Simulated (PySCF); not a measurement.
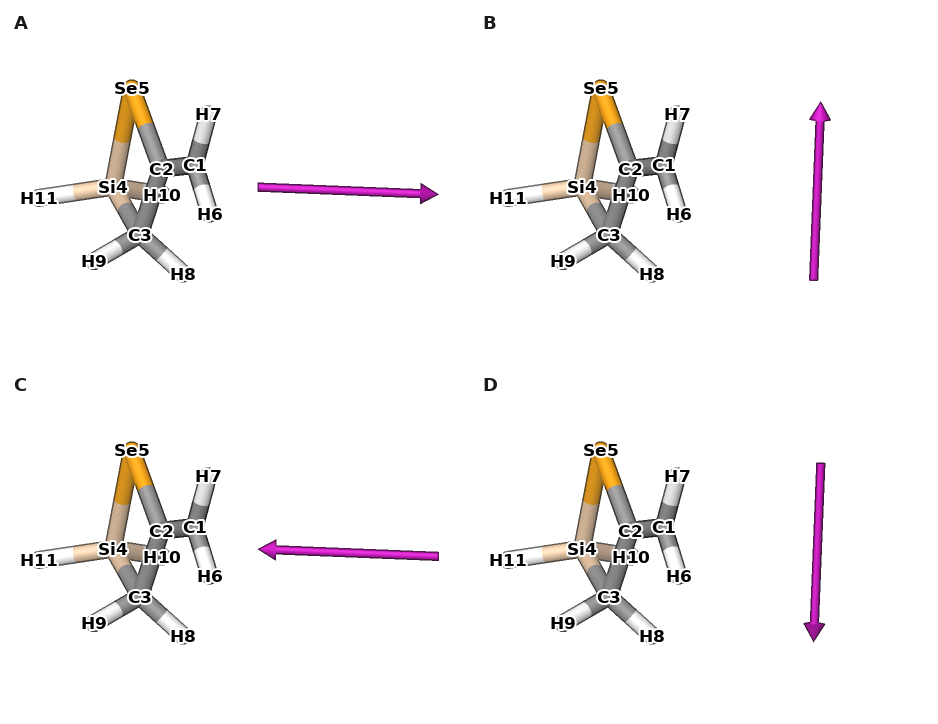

The same molecule four times, each with an arrow. The computed structure is the end point of a PBE0-D3(BJ)/def2-SVP optimisation. No frequency run is at hand to confirm it as a minimum. Properties computed with ωB97X-D/def2-SVPD, gas phase (PySCF 2.14.0).

> Which arrow points along the dipole moment, from the negative to the positive end?

D. The dipole moment is 1.76 D; it points from the side of Se5, H7 to the side of H8 (the outermost atoms at the two ends).

The TDDFT wB97X-D/def2-SVPD run behind this (11 atoms in its input) took 47 s (wall time) on one thread of Arm Neoverse V2, with a peak memory of 0.88 GiB. The host was shared, so the time is rough.
